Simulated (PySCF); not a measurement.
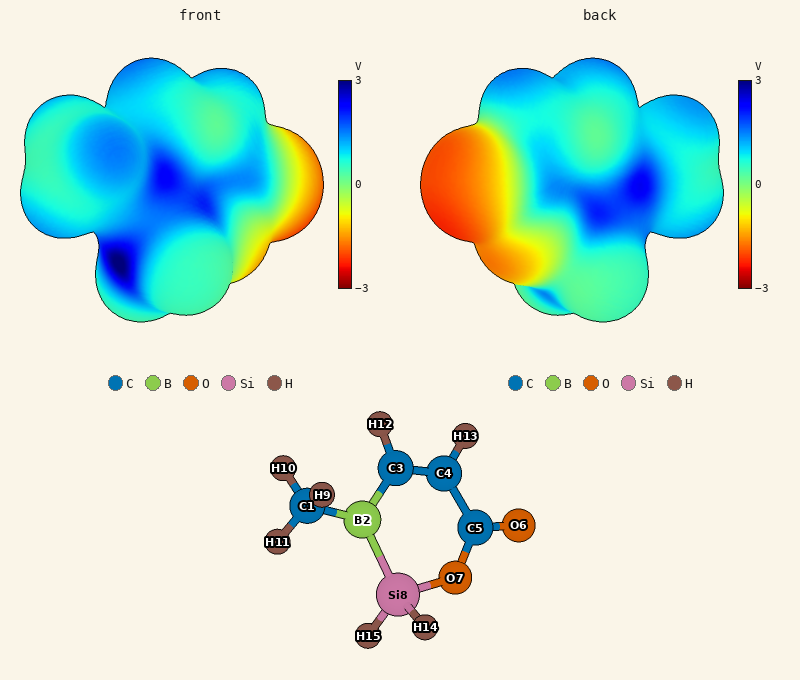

Figure. C4H7BO2Si (SMILES CB1C=CC(=O)O[SiH2]1). The electrostatic potential painted on the density surface at 0.004 e/bohr³, seen from the front and from behind; the colour scale runs from red (negative) to blue (positive). The bare structure is drawn below in the same view.

Geometry: GFN2-xTB.

The calculation used PBE0/pcSseg-1, SCF density, gas phase, non-relativistic in PySCF 2.14.0.

```yaml
atoms:
  - { symbol: C, position_ang: [-2.1652, 0.9649, 0.0068] }
  - { symbol: B, position_ang: [-0.7667, 0.2517, -0.0091] }
  - { symbol: C, position_ang: [0.5003, 1.1154, -0.2678] }
  - { symbol: C, position_ang: [1.7574, 0.6444, -0.2778] }
  - { symbol: C, position_ang: [2.2075, -0.7549, -0.0513] }
  - { symbol: O, position_ang: [3.3828, -1.0278, -0.0907] }
  - { symbol: O, position_ang: [1.3048, -1.6874, 0.1936] }
  - { symbol: Si, position_ang: [-0.3539, -1.6330, 0.3070] }
  - { symbol: H, position_ang: [-2.3160, 1.3843, 1.0045] }
  - { symbol: H, position_ang: [-2.2287, 1.8083, -0.6795] }
  - { symbol: H, position_ang: [-3.0112, 0.3075, -0.1779] }
  - { symbol: H, position_ang: [0.3953, 2.1808, -0.4593] }
  - { symbol: H, position_ang: [2.6026, 1.2974, -0.4648] }
  - { symbol: H, position_ang: [-0.5703, -2.2102, 1.6398] }
  - { symbol: H, position_ang: [-0.7431, -2.6333, -0.6954] }
```

> Describe the electrostatic potential map.

The most negative region (about −2.2 V) lies over O6, the most positive (about +2.8 V) over Si8. O6 is a likely acceptor of a hydrogen bond.

The PBE0/pcSseg-1 NMR shielding run behind this (15 atoms in its input) took 61 s of wall time on one thread of Arm Neoverse N1, with a peak memory of 0.81 GiB. The host was shared, so the time is rough.
